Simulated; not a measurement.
# Transmission over the surface Brillouin zone: Σ5(210) grain boundary in fcc Cu with Al (substitutional)

Electrons pass Σ5(210) grain boundary in fcc Cu with Al (substitutional) along the stacking direction (PBE). Each point is one wave vector in the plane, which is kept on the way through; one spin is counted, at the Fermi level. The mesh has 20 × 20 points. The cell repeats in the plane, so there is one such atom to every 15 Å².

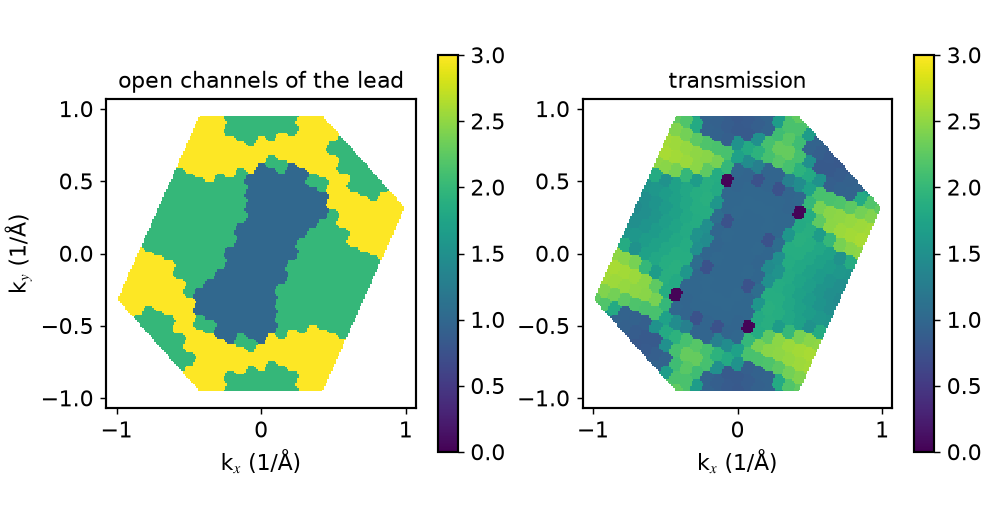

Averaged over the zone the lead offers 2.14 channels a cell and 1.6 pass, 75 %.

Unless a measurement is named, the values are calculated.

Run time: 19 min on 4 threads of Intel Xeon Platinum 8375C at 2.90GHz (Ice Lake), shared host (SCF and transmission, PBE, AlCu52, 53 atoms, k-mesh 8×8×1, cutoff 420 eV).
